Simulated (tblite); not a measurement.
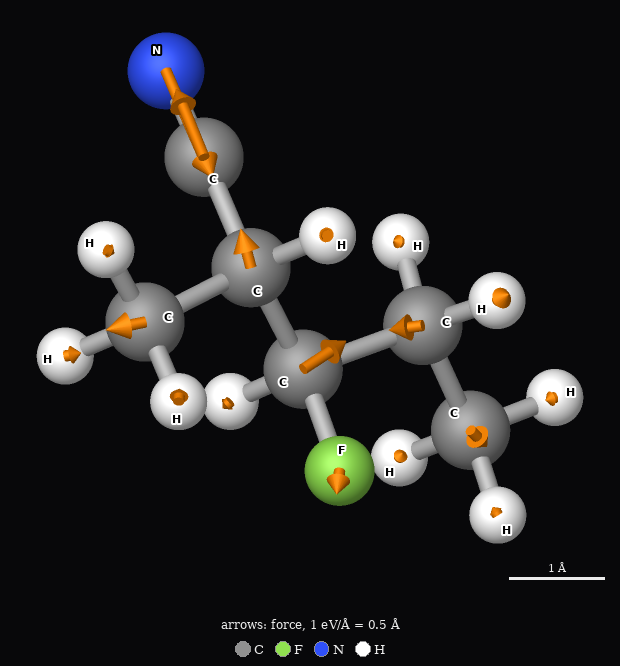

Starting geometry of C$_{6}$H$_{10}$FN with the computed forces as orange arrows. Style: ball-and-stick. Shown from a free direction.

Level of theory: tblite 0.8.0, GFN2-xTB geometry optimisation, gas phase. 

**Is this structure relaxed? If not, where do the atoms go?**

It isn't relaxed: the largest force vector, on the N atom, is 2.91 eV/Å. The final displacements have little in common with the starting forces (cosine between the two patterns 0.14). Over 63 geometry steps the energy falls by 2.67 kcal/mol. The atom that moves furthest after the best rigid fit is an H atom (0.17 Å). By element the largest moves are H 0.17 Å, F 0.16 Å, N 0.14 Å, C 0.10 Å. Some distances before and after: C–C 1.471 → 1.444 Å, C–C 1.551 → 1.526 Å, C–N 1.166 → 1.143 Å, C–F 1.364 → 1.383 Å. Bond angles that change, for instance: C–C–F 106.4° → 108.9°, H–C–H 106.4° → 108.7°, F–C–H 107.8° → 105.7°.
